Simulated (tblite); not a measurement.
## C$_{3}$H$_{8}$OPSi (charge −1): saddle-point search

The run: saddle-point search of C$_{3}$H$_{8}$OPSi, charge −1, SMILES C=C(C)O[SiH-]P. Method and program: GFN2-xTB saddle search (eigenvector following) and harmonic vibrations, gas phase (tblite 0.8.0).

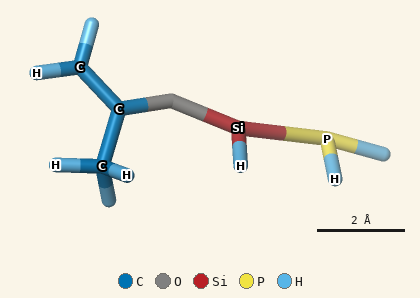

The starting structure (stick view, seen at a tilt). Bond lengths as drawn: C–C 1.34 to 1.51 Å, C–H 1.08 to 1.09 Å, C–O 1.32 Å, H–P 1.39 to 1.42 Å, H–Si 1.53 Å, O–Si 1.70 Å and P–Si 2.41 Å.

### Input
```
{"job": {"xc": "GFN2-xTB", "basis": "xTB", "kind": "saddle"}, "charge": -1, "multiplicity": 1}
C     -1.836803     1.384518    -1.271843
C     -1.171299     0.525612    -0.493916
C     -1.909534    -0.621322     0.146819
O      0.139312     0.634556    -0.387519
Si     1.584223     0.024461     0.274698
P      3.952203    -0.435305     0.283422
H     -2.901800     1.303920    -1.400599
H     -1.345350     2.252665    -1.676687
H     -1.857147    -0.557227     1.236018
H     -1.486840    -1.558202    -0.204940
H     -2.940283    -0.587630    -0.204398
H      0.957098    -0.477102     1.578060
H      5.259252    -0.827611     0.659787
H      3.556968    -1.061333     1.461100
```

The first line tells a small driver script what to run in tblite; the rest is the geometry in Å.

Launch command:
```bash
OMP_NUM_THREADS=1 python <driver script> task.json out
```

### What the program printed
```
step      E/eV     max force
  0    -516.00293   0.8314
  1    -516.07658   0.5406
  2    -516.11717   0.3472
  3    -516.16175   0.3091
  4    -516.20715   0.3587
  5    -516.24595   0.3844
  6    -516.30549   0.3961
  7    -516.36692   0.4313
  8    -516.42028   0.4956
  9    -516.47436   0.6431
 10    -516.50827   0.5022
 11    -516.49835   0.3844
 12    -516.47774   0.3564
 13    -516.45243   0.3056
 14    -516.44282   0.5338
 15    -516.45475   0.2917
 16    -516.45656   0.2688
 17    -516.45443   0.2509
 18    -516.43724   0.2515
 19    -516.41306   0.3763
 20    -516.41690   0.2819
 21    -516.42795   0.2475
 22    -516.44117   0.2445
 23    -516.41591   0.2226
 24    -516.40492   0.2005
 25    -516.37960   0.1895
 26    -516.35845   0.1662
 27    -516.33457   0.2561
 28    -516.32595   0.1852
 29    -516.32864   0.3345
 30    -516.33050   0.1136
 31    -516.33988   0.0866
 32    -516.34682   0.1604
 33    -516.34387   0.0576
 34    -516.34788   0.0519
 35    -516.35207   0.0798
 36    -516.35654   0.1240
 37    -516.36036   0.0603
 38    -516.36294   0.0962
 39    -516.36162   0.3457
 40    -516.36410   0.0276
 41    -516.36539   0.0404
 42    -516.36622   0.0362
 43    -516.36710   0.0411
 44    -516.36761   0.1024
 45    -516.36753   0.0159
 46    -516.36798   0.0144
 47    -516.36856   0.0287
 48    -516.36905   0.0330
 49    -516.36922   0.0816
 50    -516.36927   0.0219
 51    -516.36947   0.0062
 52    -516.36969   0.0137
 53    -516.36984   0.0181
 54    -516.36991   0.0192
 55    -516.36986   0.0304
 56    -516.36989   0.0219
 57    -516.36991   0.0107
 58    -516.36994   0.0078
 59    -516.36994   0.0000
lowest wavenumbers (cm-1): -169.2 29.7 91.4 105.9 135.2 194.2
```

### Trajectory as extended XYZ (Å, eV, eV/Å), 12 frames, from step=0 to step=59
```
14
Properties=species:S:1:pos:R:3:forces:R:3 step=0 energy=-516.00293
C    -1.8368    1.3845   -1.2718   -0.1920   0.3220   0.1940
C    -1.1713    0.5256   -0.4939   -0.0460   0.1200  -0.2080
C    -1.9095   -0.6213    0.1468    0.0630   0.0060  -0.2370
O     0.1393    0.6346   -0.3875    0.0870  -0.0890   0.3110
Si    1.5842    0.0245    0.2747   -0.1520  -0.0370  -0.3560
P     3.9522   -0.4353    0.2834   -0.1650  -0.2290   0.7820
H    -2.9018    1.3039   -1.4006   -0.0320   0.0630  -0.0800
H    -1.3453    2.2527   -1.6767   -0.0200  -0.1270  -0.1380
H    -1.8571   -0.5572    1.2360    0.0080  -0.1080  -0.2170
H    -1.4868   -1.5582   -0.2049    0.2040  -0.1110   0.2320
H    -2.9403   -0.5876   -0.2044   -0.0520  -0.0010   0.3080
H     0.9571   -0.4771    1.5781    0.2430   0.0210  -0.2060
H     5.2593   -0.8276    0.6598    0.0750   0.0020  -0.1780
H     3.5570   -1.0613    1.4611   -0.0200   0.1670  -0.2060
14
Properties=species:S:1:pos:R:3:forces:R:3 step=5 energy=-516.24595
C    -1.8656    1.4074   -1.2919   -0.0200  -0.0730   0.1040
C    -1.2214    0.6098   -0.4273    0.1780   0.0980  -0.0780
C    -1.8951   -0.6116    0.1575    0.0610   0.0280  -0.0120
O     0.0357    0.8453   -0.0899   -0.0570  -0.1170   0.0770
Si    1.5567   -0.0229    0.0400   -0.3150  -0.1240  -0.1820
P     3.8741   -0.5645    0.3287   -0.0490  -0.1730   0.1460
H    -2.8882    1.2314   -1.5917    0.1450   0.0060   0.0810
H    -1.3594    2.2546   -1.7185   -0.0500   0.0200  -0.0140
H    -1.7268   -0.6562    1.2330    0.0280   0.0110  -0.0520
H    -1.4721   -1.5128   -0.2891    0.0430   0.0570   0.0340
H    -2.9663   -0.5842   -0.0406    0.0750  -0.0160   0.0200
H     1.2423   -0.6232    1.3803   -0.0030   0.1170  -0.0590
H     5.1752   -0.8730    0.7000   -0.0280   0.1710   0.0620
H     3.5108   -0.9002    1.6095   -0.0070  -0.0060  -0.1270
14
Properties=species:S:1:pos:R:3:forces:R:3 step=10 energy=-516.50827
C    -1.8966    1.4670   -1.2235    0.1180  -0.1300   0.1320
C    -1.1560    0.6187   -0.4914    0.0480   0.1370  -0.1460
C    -1.7751   -0.6193    0.1067    0.0240  -0.0310   0.0010
O     0.1330    0.8136   -0.2674   -0.0820   0.0670  -0.0240
Si    1.4108   -0.3533   -0.0354   -0.2170  -0.3470   0.2910
P     3.7308   -0.7922    0.3508   -0.1830  -0.1460   0.0800
H    -2.9476    1.2913   -1.3989    0.1550   0.0150   0.0600
H    -1.4676    2.3485   -1.6672    0.0100  -0.0230   0.0270
H    -1.6460   -0.6120    1.1896    0.0300  -0.0060  -0.0820
H    -1.2632   -1.5014   -0.2834   -0.0010   0.1090   0.0340
H    -2.8393   -0.6725   -0.1284    0.1290   0.0000   0.0280
H     1.2060   -0.4347    1.4617   -0.0170   0.1030  -0.2200
H     5.0603   -0.7955    0.6951    0.0010   0.3160   0.0050
H     3.4505   -0.7581    1.6916   -0.0140  -0.0650  -0.1850
14
Properties=species:S:1:pos:R:3:forces:R:3 step=16 energy=-516.45656
C    -1.9817    1.4875   -1.1603    0.0790  -0.0380   0.0420
C    -1.1504    0.6368   -0.5428    0.0340   0.0380  -0.0470
C    -1.6789   -0.6403    0.0589    0.0210   0.0140  -0.0130
O     0.1463    0.8556   -0.4266   -0.0040  -0.0350  -0.0330
Si    1.3938   -0.3462   -0.0892   -0.0850  -0.1670   0.0900
P     3.6740   -0.9608    0.4470   -0.0630  -0.0750  -0.0460
H    -3.0346    1.2726   -1.2441    0.0790   0.0220   0.0290
H    -1.6364    2.4075   -1.5970    0.0450  -0.0110   0.0060
H    -1.5147   -0.6363    1.1349    0.0300   0.0030  -0.0110
H    -1.1235   -1.4793   -0.3557    0.0130   0.0000  -0.0080
H    -2.7422   -0.7593   -0.1404    0.0360   0.0190   0.0010
H     1.2246   -0.1909    1.3798   -0.0560   0.0360   0.0890
H     4.9950   -1.0949    0.8114   -0.0830   0.2400  -0.0880
H     3.4289   -0.5519    1.7241   -0.0440  -0.0450  -0.0090
14
Properties=species:S:1:pos:R:3:forces:R:3 step=21 energy=-516.42795
C    -2.0106    1.5050   -1.0913    0.0820  -0.0760   0.0440
C    -1.1118    0.6360   -0.6083    0.0510   0.0750  -0.0360
C    -1.5692   -0.6370    0.0541   -0.0140   0.0040   0.0230
O     0.1968    0.8258   -0.6898   -0.1730  -0.0710   0.0270
Si    1.4055   -0.3728   -0.2220   -0.0530  -0.0920   0.1220
P     3.6085   -1.0007    0.5129    0.0240  -0.0750  -0.0810
H    -3.0694    1.3018   -1.0226    0.1560   0.0290  -0.0080
H    -1.7211    2.4269   -1.5632    0.0450  -0.0110   0.0010
H    -1.2907   -0.6203    1.1084   -0.0330  -0.0140  -0.0840
H    -1.0506   -1.4751   -0.4087   -0.0400   0.0060   0.0130
H    -2.6477   -0.7658   -0.0308    0.0660   0.0350  -0.0030
H     1.1014   -0.2051    1.2305   -0.0060   0.0100   0.0220
H     4.8855   -1.1407    1.0094   -0.0460   0.2080  -0.1260
H     3.2732   -0.4779    1.7215   -0.0580  -0.0270   0.0870
14
Properties=species:S:1:pos:R:3:forces:R:3 step=26 energy=-516.35845
C    -2.0430    1.5055   -1.0458    0.0430  -0.0150   0.0030
C    -1.1301    0.6164   -0.6383    0.0110   0.0110  -0.0030
C    -1.5529   -0.6744    0.0134   -0.0120  -0.0050   0.0070
O     0.1679    0.7945   -0.7903    0.0040  -0.0390   0.0380
Si    1.4357   -0.3043   -0.2304   -0.0400  -0.0700   0.0600
P     3.5865   -1.0677    0.5714   -0.0200   0.0440   0.0610
H    -3.0956    1.3122   -0.9246    0.0390   0.0120  -0.0150
H    -1.7665    2.4370   -1.5061    0.0380  -0.0030  -0.0040
H    -1.2060   -0.6912    1.0455   -0.0240  -0.0050  -0.0300
H    -1.0724   -1.5017   -0.5064   -0.0310   0.0090   0.0110
H    -2.6341   -0.7957   -0.0055    0.0140   0.0180  -0.0070
H     1.1768    0.0602    1.1922   -0.0100  -0.0010   0.0250
H     4.8168   -1.3524    1.1258   -0.0330   0.1430  -0.0780
H     3.3169   -0.3385    1.6990    0.0210  -0.1000  -0.0670
14
Properties=species:S:1:pos:R:3:forces:R:3 step=32 energy=-516.34682
C    -2.0255    1.5135   -1.0132    0.0230  -0.0170   0.0070
C    -1.1445    0.5716   -0.6642   -0.0020   0.0070  -0.0130
C    -1.5774   -0.6952    0.0276   -0.0110   0.0020  -0.0010
O     0.1452    0.6629   -0.9397   -0.0150  -0.0350   0.0060
Si    1.5740   -0.1211   -0.3364   -0.0420   0.0350   0.1100
P     3.6810   -0.9130    0.5527   -0.0450   0.0740   0.1350
H    -3.0784    1.3954   -0.8196    0.0300   0.0100   0.0000
H    -1.7122    2.4198   -1.5004    0.0050  -0.0120   0.0040
H    -1.1613   -0.7180    1.0336   -0.0100   0.0000  -0.0100
H    -1.1736   -1.5490   -0.5145   -0.0160   0.0050   0.0080
H    -2.6614   -0.7687    0.0834    0.0110   0.0070  -0.0020
H     1.1333    0.0133    1.0918    0.0300  -0.0300  -0.0930
H     4.8039   -1.3314    1.2364   -0.0100   0.0120  -0.0180
H     3.1969   -0.4800    1.7626    0.0520  -0.0580  -0.1320
14
Properties=species:S:1:pos:R:3:forces:R:3 step=37 energy=-516.36036
C    -1.9773    1.5283   -1.0012    0.0120  -0.0260   0.0130
C    -1.1478    0.5346   -0.6731    0.0030   0.0130  -0.0200
C    -1.6362   -0.7034    0.0339   -0.0030  -0.0010  -0.0090
O     0.1405    0.5545   -0.9842   -0.0400  -0.0040   0.0080
Si    1.6072   -0.0985   -0.3509   -0.0300   0.0030   0.0380
P     3.7434   -0.7884    0.5520   -0.0290   0.0260   0.0460
H    -3.0307    1.4804   -0.7787    0.0460   0.0040  -0.0010
H    -1.6173    2.4121   -1.4976   -0.0020  -0.0110   0.0050
H    -1.2283   -0.7271    1.0432    0.0000  -0.0030  -0.0020
H    -1.2685   -1.5832   -0.4917   -0.0120   0.0090   0.0050
H    -2.7226   -0.7283    0.0846    0.0120   0.0040   0.0020
H     1.0939   -0.1465    1.0541    0.0200  -0.0020  -0.0410
H     4.8731   -1.1802    1.2375   -0.0010   0.0050   0.0050
H     3.1705   -0.5544    1.7722    0.0240  -0.0190  -0.0480
14
Properties=species:S:1:pos:R:3:forces:R:3 step=42 energy=-516.36622
C    -1.9162    1.5366   -0.9638    0.0120  -0.0230   0.0080
C    -1.1448    0.4812   -0.6976   -0.0050   0.0170  -0.0110
C    -1.6761   -0.7321    0.0207   -0.0060  -0.0180   0.0030
O     0.1259    0.4180   -1.0764   -0.0220   0.0000   0.0110
Si    1.6181   -0.1005   -0.3877   -0.0040  -0.0010   0.0060
P     3.7534   -0.7017    0.5760    0.0190  -0.0020  -0.0260
H    -2.9541    1.5645   -0.6772    0.0200  -0.0020  -0.0020
H    -1.5201    2.3995   -1.4690    0.0010  -0.0020   0.0020
H    -1.1865   -0.8175    0.9903   -0.0140  -0.0040  -0.0250
H    -1.4317   -1.6259   -0.5528   -0.0130   0.0280   0.0190
H    -2.7532   -0.6678    0.1640    0.0320  -0.0030   0.0000
H     1.0846   -0.1191    1.0082    0.0010   0.0020  -0.0110
H     4.8808   -1.0504    1.2873   -0.0040   0.0030  -0.0030
H     3.1200   -0.5847    1.7780   -0.0170   0.0040   0.0300
14
Properties=species:S:1:pos:R:3:forces:R:3 step=48 energy=-516.36905
C    -1.8417    1.5436   -0.9122    0.0160  -0.0280   0.0070
C    -1.1408    0.4272   -0.7118   -0.0090   0.0220  -0.0100
C    -1.7254   -0.7700   -0.0077   -0.0010  -0.0030  -0.0030
O     0.1082    0.2816   -1.1415   -0.0200   0.0040   0.0100
Si    1.6098   -0.1557   -0.4164   -0.0030   0.0000   0.0070
P     3.7460   -0.6711    0.5909   -0.0030   0.0010   0.0120
H    -2.8612    1.6389   -0.5783    0.0160  -0.0040  -0.0030
H    -1.4031    2.3914   -1.4080   -0.0010  -0.0050   0.0030
H    -1.1709   -0.9477    0.9125   -0.0050  -0.0010  -0.0070
H    -1.6105   -1.6516   -0.6373   -0.0030   0.0130   0.0060
H    -2.7774   -0.6194    0.2250    0.0110  -0.0010   0.0000
H     1.0779   -0.0478    0.9765    0.0020   0.0010  -0.0100
H     4.8756   -0.9581    1.3251   -0.0020   0.0010  -0.0020
H     3.1135   -0.4614    1.7831    0.0040   0.0000  -0.0100
14
Properties=species:S:1:pos:R:3:forces:R:3 step=53 energy=-516.36984
C    -1.7942    1.5440   -0.8814    0.0080  -0.0160   0.0030
C    -1.1377    0.3959   -0.7170   -0.0050   0.0120  -0.0050
C    -1.7564   -0.7911   -0.0250   -0.0010  -0.0040  -0.0010
O     0.0973    0.2055   -1.1704   -0.0100   0.0030   0.0050
Si    1.6033   -0.1893   -0.4284   -0.0020   0.0010   0.0050
P     3.7399   -0.6555    0.5993   -0.0030   0.0010   0.0090
H    -2.8016    1.6753   -0.5248    0.0080  -0.0030  -0.0020
H    -1.3295    2.3824   -1.3692   -0.0010  -0.0040   0.0020
H    -1.1710   -1.0294    0.8618   -0.0060   0.0010  -0.0070
H    -1.7195   -1.6561   -0.6865   -0.0010   0.0110   0.0070
H    -2.7871   -0.5922    0.2605    0.0090  -0.0020  -0.0010
H     1.0731   -0.0062    0.9571    0.0010   0.0000  -0.0060
H     4.8711   -0.9056    1.3442   -0.0010   0.0000  -0.0010
H     3.1124   -0.3776    1.7799    0.0030  -0.0010  -0.0080
14
Properties=species:S:1:pos:R:3:forces:R:3 step=59 energy=-516.36994
C    -1.7705    1.5430   -0.8664    0.0000   0.0000   0.0000
C    -1.1362    0.3809   -0.7187    0.0000   0.0000   0.0000
C    -1.7721   -0.8008   -0.0333    0.0000   0.0000   0.0000
O     0.0919    0.1698   -1.1818    0.0000   0.0000   0.0000
Si    1.6000   -0.2049   -0.4329    0.0000   0.0000   0.0000
P     3.7371   -0.6479    0.6030    0.0000   0.0000   0.0000
H    -2.7720    1.6909   -0.5002    0.0000   0.0000   0.0000
H    -1.2927    2.3765   -1.3496    0.0000   0.0000   0.0000
H    -1.1764   -1.0675    0.8380    0.0000   0.0000   0.0000
H    -1.7701   -1.6557   -0.7083    0.0000   0.0000   0.0000
H    -2.7917   -0.5807    0.2746    0.0000   0.0000   0.0000
H     1.0708    0.0136    0.9474    0.0000   0.0000   0.0000
H     4.8692   -0.8804    1.3520    0.0000   0.0000   0.0000
H     3.1125   -0.3368    1.7763    0.0000   0.0000   0.0000
```

### Summary

```json
{"quantity": "outcome", "value": "converged"}
{"quantity": "total energy", "value": "−516.3699 eV"}
{"quantity": "point group", "value": "C1"}
{"quantity": "hardware", "value": "1 CPU thread, shared host"}
{"quantity": "wall time", "value": "9.2 s"}
{"quantity": "peak memory", "value": "0.2 GiB"}
```

Hardware: one thread of Arm Neoverse V1. The machine was shared with other jobs.
